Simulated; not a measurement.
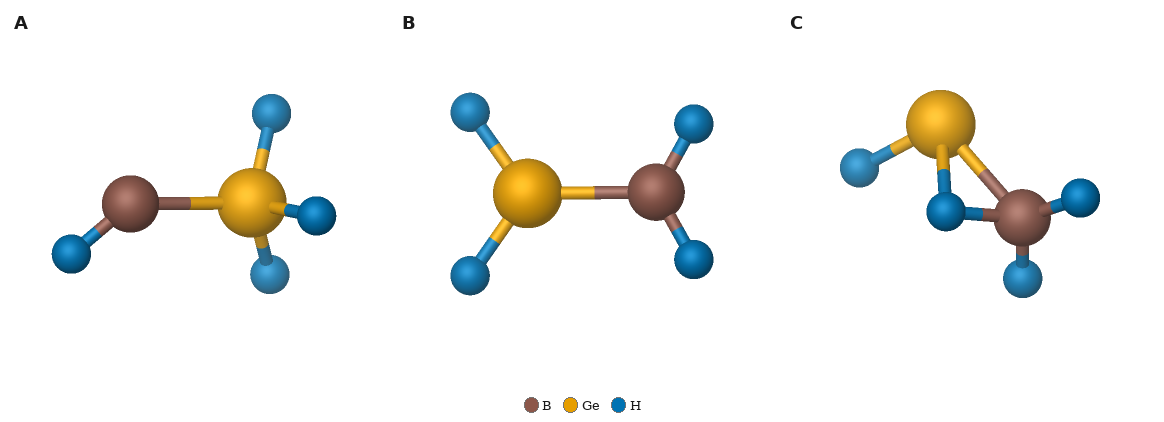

3 stationary structures of one formula. Charge 0, doublet. Geometries: PBE0-D4/def2-TZVP. Electronic energies: UHF-CCSD(T) (frozen core)/def2-TZVPP, without zero-point energy. No frequency run is at hand to confirm each as a minimum.

Which is lowest in energy, and by how much?

B is lowest (C2v); C lies 7.5 kcal/mol above it (C1), A lies 29.4 kcal/mol above it.

Timing: 3 timed runs behind this (CCSD(T)/def2-TZVPP; inputs of 6 atoms) needed 36 to 44 s of wall time each, on 2 threads of Arm Neoverse V2. The hosts were shared, and the program was a development build.
